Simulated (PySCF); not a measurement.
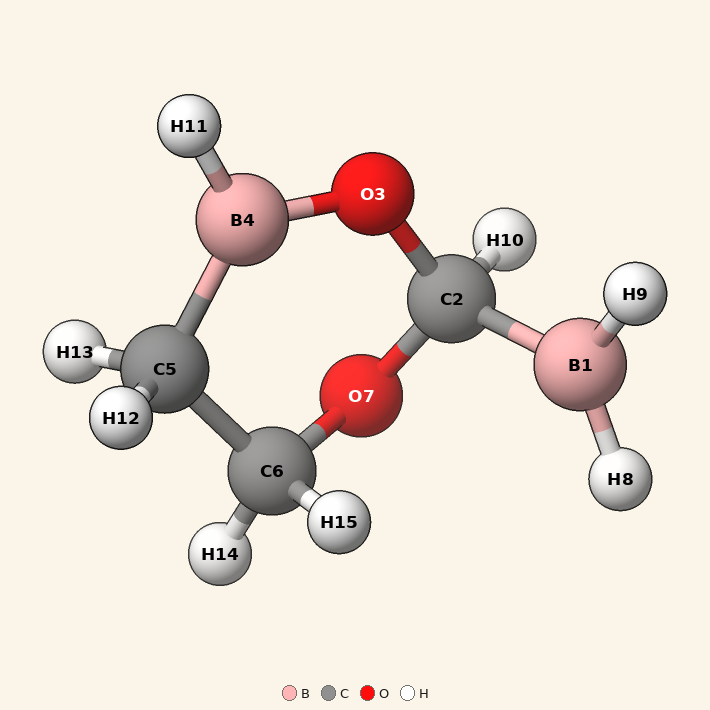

The geometry was computed by an optimisation with GFN2-xTB. No frequency run is at hand to confirm it as a minimum. Level of theory: B3LYP/pcJ-1 indirect spin-spin coupling, non-relativistic, gas phase (PySCF 2.14.0). Isotopes: 11B, 13C, 1H, 17O.

Give the spin–spin coupling constants of these pairs, with the number of bonds between them: B1/C2, B1/H9, O3/B4, B4/H11, B4/C5, B1/O3, B1/H10, B4/H13, B4/C6, B4/H10, B4/O7, B4/H15, B4/H14.

```tsv
pair	bonds apart	J (Hz)
B1, C2	1	64.1
B1, H9	1	137.6
O3, B4	1	−5.3
B4, H11	1	151.1
B4, C5	1	49.8
B1, O3	2	−4.1
B1, H10	2	−2.7
B4, H13	2	−4.8
B4, C6	2	−3.5
B4, H10	3	2.6
B4, O7	3	−3.5
B4, H15	3	0.5
B4, H14	3	4.8
```

The geometry is semi-empirical. Around B such bond lengths and angles can be off by a tenth of an ångström or more and by several degrees, and values that hang on the shape move with them.

The B3LYP/pcJ-1 indirect spin-spin coupling run behind this (15 atoms in its input) took 27 s of wall time on one thread of AMD EPYC 9B45, with a peak memory of 1.1 GiB. The host was shared with other jobs.
